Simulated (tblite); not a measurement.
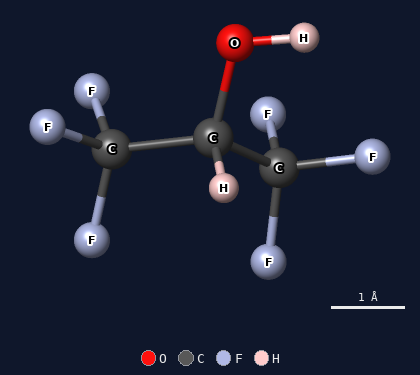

The starting structure (ball-and-stick view, seen at a tilt).

## Geometry relaxation, with input and output: C3H2F6O

The run: geometry relaxation of C3H2F6O, SMILES OC(C(F)(F)F)C(F)(F)F. Method and program: GFN2-xTB geometry optimisation, gas phase (tblite 0.8.0).

Input file
```
{"job": {"xc": "GFN2-xTB", "basis": "xTB", "kind": "relax"}, "charge": 0, "multiplicity": 1}
O     -0.117000     1.090300    -1.371000
C     -0.121700     0.505600    -0.053900
C     -1.256900    -0.458400     0.191000
F     -2.454500     0.179400    -0.007400
F     -1.240000    -1.520700    -0.632800
F     -1.280500    -0.921400     1.454300
C      1.154800    -0.262100     0.239800
F      1.313500    -1.348600    -0.530100
F      2.223300     0.542800     0.001000
F      1.240500    -0.648200     1.537500
H      0.743100     1.507400    -1.515700
H     -0.203500     1.333100     0.661300
```

The first line tells a small driver script what to run in tblite; the rest is the geometry in Å.

Run on 1 CPU thread, shared host.

Command:
```bash
OMP_NUM_THREADS=1 python <driver script> task.json out
```

Log
```
step      E/eV     max force
  0   -1085.58537    1.932
  1   -1085.70407    0.607
  2   -1085.72503    0.387
  3   -1085.74687    0.400
  4   -1085.75836    0.275
  5   -1085.76454    0.219
  6   -1085.76981    0.168
  7   -1085.77373    0.175
  8   -1085.77709    0.164
  9   -1085.78024    0.186
 10   -1085.78341    0.181
 11   -1085.78668    0.153
 12   -1085.78988    0.153
 13   -1085.79242    0.110
 14   -1085.79384    0.071
 15   -1085.79451    0.058
 16   -1085.79489    0.047
 17   -1085.79518    0.045
 18   -1085.79541    0.038
 19   -1085.79541    0.038
 20   -1085.79549    0.034
 21   -1085.79562    0.023
 22   -1085.79567    0.025
 23   -1085.79577    0.025
 24   -1085.79586    0.031
 25   -1085.79596    0.031
 26   -1085.79604    0.025
 27   -1085.79610    0.020
 28   -1085.79617    0.021
 29   -1085.79622    0.020
 30   -1085.79627    0.019
 31   -1085.79632    0.022
 32   -1085.79636    0.020
 33   -1085.79640    0.018
 34   -1085.79645    0.020
 35   -1085.79651    0.021
 36   -1085.79657    0.024
 37   -1085.79665    0.024
 38   -1085.79672    0.027
 39   -1085.79680    0.028
 40   -1085.79687    0.027
 41   -1085.79693    0.019
 42   -1085.79698    0.020
 43   -1085.79704    0.022
 44   -1085.79710    0.024
 45   -1085.79717    0.025
 46   -1085.79724    0.020
 47   -1085.79731    0.021
 48   -1085.79740    0.027
 49   -1085.79749    0.034
 50   -1085.79757    0.034
 51   -1085.79766    0.026
 52   -1085.79775    0.024
 53   -1085.79786    0.026
 54   -1085.79798    0.029
 55   -1085.79809    0.028
 56   -1085.79820    0.024
 57   -1085.79829    0.031
 58   -1085.79838    0.029
 59   -1085.79851    0.032
 60   -1085.79870    0.039
 61   -1085.79892    0.041
 62   -1085.79902    0.023
 63   -1085.79908    0.022
 64   -1085.79912    0.024
 65   -1085.79922    0.025
 66   -1085.79931    0.025
 67   -1085.79937    0.015
 68   -1085.79940    0.013
 69   -1085.79941    0.010
 70   -1085.79943    0.011
 71   -1085.79945    0.011
 72   -1085.79946    0.009
 73   -1085.79948    0.010
 74   -1085.79949    0.010
 75   -1085.79951    0.012
 76   -1085.79953    0.013
 77   -1085.79955    0.009
 78   -1085.79956    0.007
 79   -1085.79957    0.006
 80   -1085.79957    0.004
 81   -1085.79957    0.004
```

Trajectory as extended XYZ (Å, eV, eV/Å), 12 frames, from step=0 to step=81
```
12
Properties=species:S:1:pos:R:3:forces:R:3 step=0 energy=-1085.58537
O    -0.1170    1.0903   -1.3710   -0.1450  -1.1210   1.2780
C    -0.1217    0.5056   -0.0539    0.4370   1.0910  -0.9240
C    -1.2569   -0.4584    0.1910   -1.8290  -0.1950  -0.5910
F    -2.4545    0.1794   -0.0074    0.8540  -0.6160   0.2070
F    -1.2400   -1.5207   -0.6328   -0.0840   0.5470   0.4830
F    -1.2805   -0.9214    1.4543    0.0630   0.2920  -0.6430
C     1.1548   -0.2621    0.2398    1.1140  -0.3550   0.2370
F     1.3135   -1.3486   -0.5301    0.0170   0.4870   0.4280
F     2.2233    0.5428    0.0010   -0.3410  -0.3680   0.1270
F     1.2405   -0.6482    1.5375    0.0140   0.2700  -0.9250
H     0.7431    1.5074   -1.5157   -0.0460   0.0170  -0.0550
H    -0.2035    1.3331    0.6613   -0.0550  -0.0490   0.3750
12
Properties=species:S:1:pos:R:3:forces:R:3 step=7 energy=-1085.77373
O    -0.1166    1.0018   -1.3449    0.0020   0.0150   0.1270
C    -0.1088    0.5225   -0.0427    0.0400  -0.0520  -0.0530
C    -1.3001   -0.4371    0.1587   -0.0740   0.0270  -0.0090
F    -2.4739    0.1689   -0.0217    0.1720   0.0260  -0.0150
F    -1.2658   -1.4934   -0.6441   -0.0190   0.0750  -0.0110
F    -1.2854   -0.8885    1.4181   -0.1330  -0.0570   0.0380
C     1.1945   -0.2566    0.2470    0.0160  -0.0140   0.0610
F     1.3367   -1.3323   -0.5193    0.0370   0.0340   0.0400
F     2.2531    0.5372    0.0004   -0.0910  -0.0050   0.0260
F     1.2730   -0.6381    1.5207    0.1200   0.0250  -0.0380
H     0.6976    1.4969   -1.5221   -0.0950  -0.0040  -0.0440
H    -0.2030    1.3180    0.7239    0.0250  -0.0710  -0.1200
12
Properties=species:S:1:pos:R:3:forces:R:3 step=14 energy=-1085.79384
O    -0.1397    0.9619   -1.3275    0.0020  -0.0200  -0.0400
C    -0.0949    0.4935   -0.0224   -0.0270   0.0380  -0.0540
C    -1.3097   -0.4342    0.1584   -0.0620  -0.0200   0.0180
F    -2.4470    0.2279   -0.0465    0.0420   0.0220  -0.0270
F    -1.2903   -1.4723   -0.6668   -0.0210  -0.0020   0.0000
F    -1.3615   -0.9080    1.4070    0.0080  -0.0520   0.0470
C     1.2214   -0.2614    0.2597    0.0210   0.0110   0.0160
F     1.3776   -1.3371   -0.5024    0.0490   0.0250   0.0070
F     2.2493    0.5664   -0.0010    0.0080  -0.0170  -0.0610
F     1.3447   -0.6339    1.5316   -0.0560   0.0050   0.0090
H     0.6372    1.4969   -1.5420    0.0070   0.0050   0.0460
H    -0.1860    1.2996    0.7258    0.0280   0.0050   0.0390
12
Properties=species:S:1:pos:R:3:forces:R:3 step=22 energy=-1085.79567
O    -0.1398    0.9573   -1.3291    0.0010  -0.0010  -0.0150
C    -0.0951    0.4911   -0.0236   -0.0070   0.0060  -0.0230
C    -1.3117   -0.4358    0.1602   -0.0200  -0.0060  -0.0030
F    -2.4427    0.2350   -0.0481    0.0060   0.0060   0.0040
F    -1.2970   -1.4726   -0.6667   -0.0110  -0.0030  -0.0070
F    -1.3664   -0.9145    1.4074    0.0050  -0.0060   0.0140
C     1.2234   -0.2603    0.2581    0.0070  -0.0010   0.0040
F     1.3876   -1.3370   -0.5002    0.0130  -0.0040   0.0090
F     2.2499    0.5675   -0.0080    0.0000  -0.0020  -0.0080
F     1.3390   -0.6278    1.5323   -0.0030   0.0080   0.0040
H     0.6345    1.4992   -1.5349    0.0010   0.0110   0.0140
H    -0.1807    1.2973    0.7267    0.0060  -0.0080   0.0070
12
Properties=species:S:1:pos:R:3:forces:R:3 step=29 energy=-1085.79622
O    -0.1362    0.9569   -1.3337    0.0050  -0.0010   0.0120
C    -0.0955    0.4866   -0.0297    0.0100   0.0010   0.0010
C    -1.3142   -0.4373    0.1584   -0.0070  -0.0010  -0.0090
F    -2.4435    0.2388   -0.0430    0.0090   0.0000   0.0060
F    -1.3093   -1.4740   -0.6685   -0.0010   0.0000  -0.0110
F    -1.3630   -0.9164    1.4060    0.0010   0.0000   0.0010
C     1.2244   -0.2611    0.2566    0.0140  -0.0130   0.0070
F     1.3970   -1.3429   -0.4917   -0.0120  -0.0150  -0.0040
F     2.2493    0.5677   -0.0131   -0.0060   0.0060   0.0010
F     1.3366   -0.6183    1.5343    0.0080   0.0080   0.0090
H     0.6338    1.5099   -1.5264   -0.0100   0.0060  -0.0070
H    -0.1781    1.2894    0.7248   -0.0110   0.0100  -0.0050
12
Properties=species:S:1:pos:R:3:forces:R:3 step=36 energy=-1085.79657
O    -0.1323    0.9535   -1.3359    0.0040  -0.0120   0.0110
C    -0.0942    0.4833   -0.0315    0.0090   0.0030   0.0050
C    -1.3142   -0.4392    0.1553   -0.0010   0.0160  -0.0050
F    -2.4408    0.2439   -0.0379   -0.0060  -0.0060   0.0020
F    -1.3178   -1.4717   -0.6768    0.0060   0.0090   0.0110
F    -1.3594   -0.9213    1.4023    0.0000  -0.0150  -0.0190
C     1.2262   -0.2637    0.2598    0.0050   0.0090  -0.0020
F     1.3964   -1.3519   -0.4802   -0.0070   0.0040   0.0090
F     2.2486    0.5653   -0.0184    0.0120  -0.0060  -0.0110
F     1.3442   -0.6097    1.5403   -0.0140   0.0080  -0.0080
H     0.6267    1.5233   -1.5241   -0.0100  -0.0080   0.0080
H    -0.1821    1.2875    0.7211    0.0040  -0.0020  -0.0020
12
Properties=species:S:1:pos:R:3:forces:R:3 step=44 energy=-1085.79710
O    -0.1279    0.9433   -1.3383   -0.0070   0.0190   0.0090
C    -0.0919    0.4823   -0.0309    0.0030  -0.0040  -0.0060
C    -1.3131   -0.4403    0.1519    0.0070   0.0100  -0.0030
F    -2.4386    0.2492   -0.0287    0.0020  -0.0120   0.0080
F    -1.3230   -1.4616   -0.6936    0.0050   0.0110   0.0040
F    -1.3556   -0.9401    1.3917    0.0020  -0.0020  -0.0090
C     1.2290   -0.2639    0.2637   -0.0130   0.0050   0.0020
F     1.3888   -1.3655   -0.4584   -0.0040   0.0040   0.0180
F     2.2546    0.5541   -0.0339   -0.0110  -0.0070   0.0030
F     1.3491   -0.5882    1.5501    0.0060   0.0020  -0.0070
H     0.6120    1.5399   -1.5177    0.0050  -0.0070  -0.0050
H    -0.1824    1.2902    0.7180    0.0060  -0.0190  -0.0130
12
Properties=species:S:1:pos:R:3:forces:R:3 step=51 energy=-1085.79766
O    -0.1308    0.9487   -1.3387    0.0090  -0.0080   0.0070
C    -0.0906    0.4829   -0.0333   -0.0080   0.0050   0.0140
C    -1.3108   -0.4410    0.1466    0.0080  -0.0060  -0.0020
F    -2.4387    0.2497   -0.0118    0.0030  -0.0070  -0.0040
F    -1.3232   -1.4460   -0.7178   -0.0190  -0.0010  -0.0120
F    -1.3447   -0.9656    1.3761    0.0150   0.0080   0.0030
C     1.2280   -0.2653    0.2683   -0.0180   0.0090  -0.0050
F     1.3766   -1.3875   -0.4230    0.0080   0.0070  -0.0030
F     2.2558    0.5397   -0.0541    0.0010  -0.0170  -0.0050
F     1.3526   -0.5573    1.5624    0.0020   0.0110  -0.0050
H     0.6040    1.5516   -1.5166    0.0150  -0.0050  -0.0060
H    -0.1770    1.2894    0.7157   -0.0170   0.0040   0.0190
12
Properties=species:S:1:pos:R:3:forces:R:3 step=58 energy=-1085.79838
O    -0.1286    0.9568   -1.3366    0.0030   0.0040  -0.0130
C    -0.0905    0.4860   -0.0338   -0.0130   0.0000   0.0010
C    -1.3069   -0.4439    0.1357   -0.0070  -0.0160   0.0040
F    -2.4391    0.2470    0.0149   -0.0040   0.0170   0.0140
F    -1.3350   -1.4216   -0.7587    0.0060  -0.0150   0.0000
F    -1.3169   -1.0027    1.3506   -0.0100  -0.0120  -0.0040
C     1.2252   -0.2639    0.2758    0.0040   0.0030  -0.0090
F     1.3546   -1.4157   -0.3694   -0.0120  -0.0020   0.0030
F     2.2589    0.5122   -0.0916    0.0030   0.0130   0.0030
F     1.3605   -0.5026    1.5803    0.0140   0.0010  -0.0090
H     0.6037    1.5623   -1.5154    0.0240  -0.0080   0.0140
H    -0.1847    1.2854    0.7221   -0.0080   0.0170  -0.0040
12
Properties=species:S:1:pos:R:3:forces:R:3 step=66 energy=-1085.79931
O    -0.1227    0.9673   -1.3333   -0.0010   0.0020  -0.0100
C    -0.0953    0.4899   -0.0329   -0.0020  -0.0130   0.0050
C    -1.3072   -0.4481    0.1288   -0.0090  -0.0110   0.0130
F    -2.4422    0.2433    0.0409   -0.0060   0.0000  -0.0020
F    -1.3442   -1.4064   -0.7862    0.0010   0.0160   0.0000
F    -1.2997   -1.0355    1.3307   -0.0030   0.0000  -0.0080
C     1.2207   -0.2586    0.2790    0.0190  -0.0020   0.0080
F     1.3320   -1.4296   -0.3355    0.0020   0.0240   0.0070
F     2.2547    0.5007   -0.1223   -0.0120  -0.0040  -0.0090
F     1.3749   -0.4623    1.5871    0.0000  -0.0070   0.0040
H     0.6296    1.5502   -1.5059    0.0060  -0.0010  -0.0100
H    -0.1993    1.2883    0.7236    0.0050  -0.0040   0.0020
12
Properties=species:S:1:pos:R:3:forces:R:3 step=73 energy=-1085.79948
O    -0.1215    0.9680   -1.3316   -0.0080   0.0000  -0.0020
C    -0.0967    0.4904   -0.0306    0.0010   0.0000  -0.0010
C    -1.3091   -0.4480    0.1287    0.0020   0.0000   0.0020
F    -2.4457    0.2418    0.0458    0.0090   0.0050  -0.0020
F    -1.3451   -1.4004   -0.7925   -0.0050   0.0040   0.0020
F    -1.2998   -1.0417    1.3271    0.0010  -0.0050  -0.0040
C     1.2203   -0.2568    0.2808    0.0030  -0.0020  -0.0010
F     1.3304   -1.4284   -0.3318    0.0030   0.0010   0.0020
F     2.2513    0.5024   -0.1281   -0.0010   0.0000   0.0070
F     1.3796   -0.4581    1.5886    0.0000   0.0030  -0.0040
H     0.6376    1.5412   -1.5082   -0.0020  -0.0070   0.0010
H    -0.2001    1.2888    0.7257   -0.0020   0.0010   0.0010
12
Properties=species:S:1:pos:R:3:forces:R:3 step=81 energy=-1085.79957
O    -0.1240    0.9676   -1.3303    0.0000  -0.0010  -0.0030
C    -0.0967    0.4894   -0.0296    0.0010   0.0020  -0.0020
C    -1.3097   -0.4484    0.1277    0.0020   0.0020   0.0010
F    -2.4440    0.2460    0.0516    0.0000  -0.0020   0.0020
F    -1.3505   -1.3941   -0.8000   -0.0020   0.0020   0.0000
F    -1.2995   -1.0508    1.3215    0.0020  -0.0020   0.0010
C     1.2214   -0.2553    0.2822    0.0000  -0.0010   0.0010
F     1.3323   -1.4293   -0.3254    0.0000  -0.0020  -0.0030
F     2.2512    0.5034   -0.1307    0.0000   0.0020   0.0010
F     1.3825   -0.4506    1.5905   -0.0020  -0.0010   0.0030
H     0.6392    1.5339   -1.5107    0.0000   0.0000   0.0000
H    -0.2010    1.2875    0.7272   -0.0010   0.0010   0.0000
```

Summary

- outcome: converged
- total energy: −1085.7996 eV
- peak memory: 0.18 GiB

A run of the GFN2-xTB geometry optimisation behind this (12 atoms in its input) took 0.31 s of wall time on one thread of Intel Xeon 6975P-C. The machine was shared with other jobs, which can slow a run.
